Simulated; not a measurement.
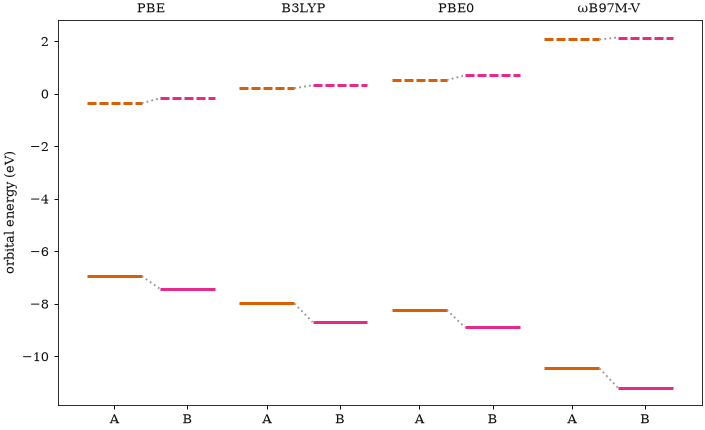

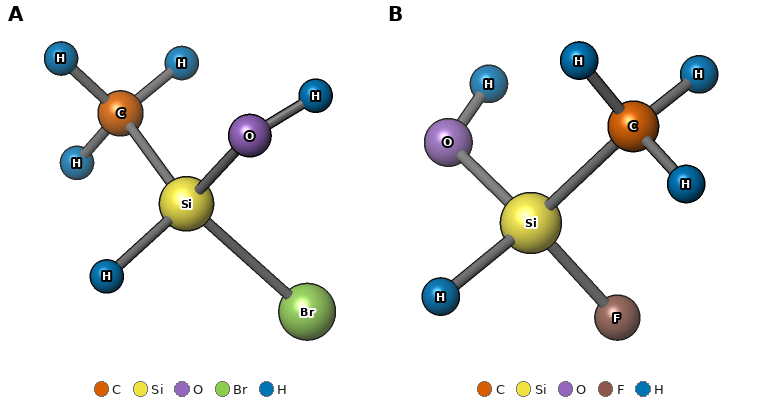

One change: A, CH₅BrOSi (SMILES C[Si@H](O)Br), becomes B, CH₅FOSi (SMILES C[Si@@H](O)F). Br on Si is replaced by F. HOMO (solid) and LUMO (dashed) computed in def2-TZVPP at PBE0-D4/def2-TZVP geometries, both minima by their frequencies, gas phase. Empty levels above zero depend strongly on the basis.

Q: What does the change do to HOMO and LUMO?

A: PBE: the HOMO falls by 0.49 eV, the LUMO rises by 0.19 eV, and the separation goes from 6.58 to 7.26 eV. B3LYP: the HOMO falls by 0.71 eV, the LUMO rises by 0.12 eV, and the separation goes from 8.19 to 9.01 eV. PBE0: the HOMO falls by 0.67 eV, the LUMO rises by 0.18 eV, and the separation goes from 8.75 to 9.60 eV. ωB97M-V: the HOMO falls by 0.73 eV, the LUMO rises by 0.07 eV, and the separation goes from 12.51 to 13.32 eV.

Q: Do the functionals agree on the effect?

A: They agree on the direction for both levels; the HOMO shift lies between −0.73 and −0.49 eV and the LUMO shift between 0.07 and 0.19 eV, while the separations themselves differ by up to 6.1 eV between functionals.
